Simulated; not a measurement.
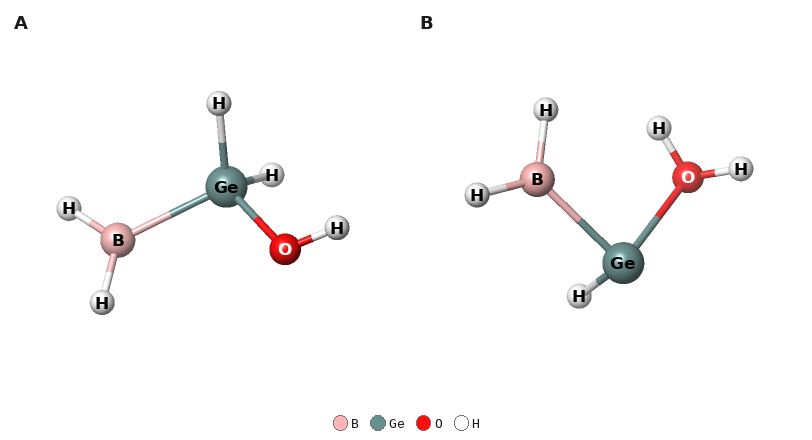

2 stationary structures of one formula. Geometries: PBE0-D4/def2-TZVP. Electronic energies: ωB97M-V/def2-TZVPP, without zero-point energy. No frequency run is at hand to confirm each as a minimum. Each is one conformer, not always the lowest.

Rank them by energy, lowest first.

A is lowest (Cs); B lies 94.8 kJ/mol above it (C1).

Give E(B) − E(A) in kJ/mol at these levels too: RHF-CCSD(T) (frozen core)/def2-TZVPP; ωB97M-V/def2-TZVPP; r2SCAN-D4/def2-TZVPP; PBE0-D4/def2-TZVPP; PBE-D4/def2-TZVPP; PBE0-D4/def2-TZVP; B3LYP-D4/def2-TZVPP.

| level | E(B) − E(A) (kJ/mol) |
| --- | --- |
| RHF-CCSD(T) (frozen core)/def2-TZVPP | +111.8 |
| ωB97M-V/def2-TZVPP | +94.8 |
| r2SCAN-D4/def2-TZVPP | +99.9 |
| PBE0-D4/def2-TZVPP | +96.6 |
| PBE-D4/def2-TZVPP | +81.2 |
| PBE0-D4/def2-TZVP | +99.9 |
| B3LYP-D4/def2-TZVPP | +92.3 |

Cost: 14 timed runs behind this (inputs of 8 atoms) needed 1.5 to 47 s of wall time each (median 2.9 s), on 2 threads of AMD EPYC 7B13. The hosts were shared, so the times are rough. The program was a development build.
